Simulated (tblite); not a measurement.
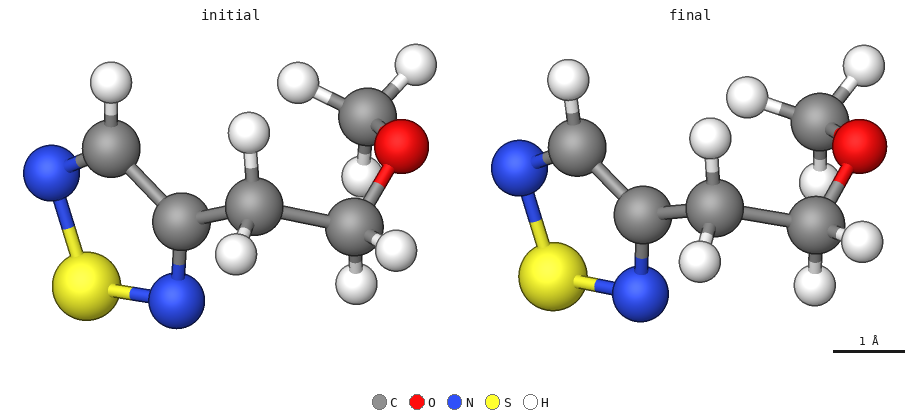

The structure of C$_{5}$H$_{8}$N$_{2}$OS (charge −1, multiplicity 2) before (left) and after (right) a relaxation, at one scale.

A ball-and-stick model, seen from a free direction.

All numbers below come from GFN2-xTB geometry optimisation, gas phase (tblite 0.8.0). 

Q: Describe what moved and what it gained.

A: An H atom moves most after the best rigid fit: 0.26 Å. By element the largest moves are H 0.26 Å, S 0.20 Å, N 0.14 Å, C 0.13 Å, O 0.06 Å. Among the contacts that change: C–C 1.471 → 1.376 Å, C–N 1.307 → 1.358 Å, N–S 1.736 → 1.691 Å, C–H 1.116 → 1.095 Å. Among the angles between lasting bonds that change: N–C–H 126.1° → 118.2°, C–C–C 121.0° → 126.0°, C–C–H 120.5° → 125.6°. The energy falls by 0.345 eV in 62 geometry steps. Cost: 0.47 s on 1 thread of Arm Neoverse V1 (shared host).
